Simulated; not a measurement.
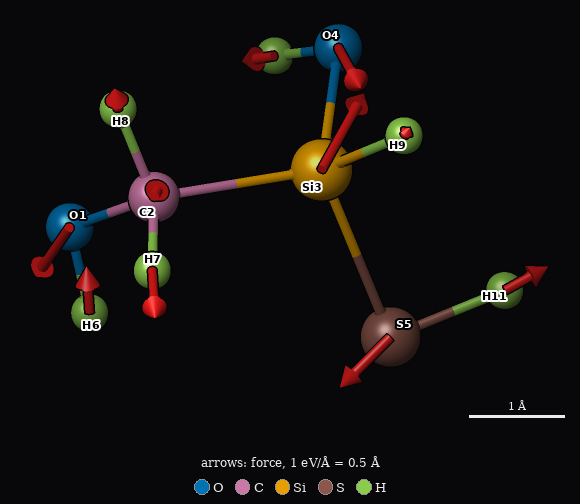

Starting geometry of CH₆O₂SSi (coarse preliminary run) with the computed forces as red arrows. The picture is a ball-and-stick view, seen at a tilt.

The start comes from a force field.

All numbers below come from RKS PBE-D4/def2-SVP. Settings: force threshold 0.03 eV/Å; at most 200 steps.

Q: What follows when this structure is relaxed?

A: It isn't relaxed: the largest force vector, on the Si atom, is 2.64 eV/Å. The final displacements have little in common with the starting forces (cosine between the two patterns 0.06). The largest move after the best rigid fit is that of an H atom, 0.60 Å. Largest moves by element: H 0.60 Å, S 0.38 Å, O 0.36 Å, Si 0.14 Å, C 0.03 Å. Near-neighbour distances that change, for instance: O–Si 1.762 → 1.678 Å, C–H 1.066 → 1.117 Å, C–O 1.391 → 1.436 Å, H–S 1.320 → 1.362 Å. Bond angles that change, for instance: O–C–Si 115.5° → 104.4°, C–Si–S 108.9° → 101.2°, C–Si–O 113.4° → 106.3°. Among other motions, groups turn about S–Si by about 30°. After 12 accepted moves (13 points after the start) the energy has fallen by 0.391 eV. The largest force component goes from 2.6 to 0.011 eV/Å. The line search rejected the trial step at point 12 of the run, counted from 0.

Timing: the run behind this (11 atoms in its input) took 18 s (wall time) on 4 threads of Arm Neoverse V2. The command was `dft run in.yaml --threads 4 --pin off --events-out ev --progress --plain --max-ram 10444MiB`. The host was shared, and the program was a development build.
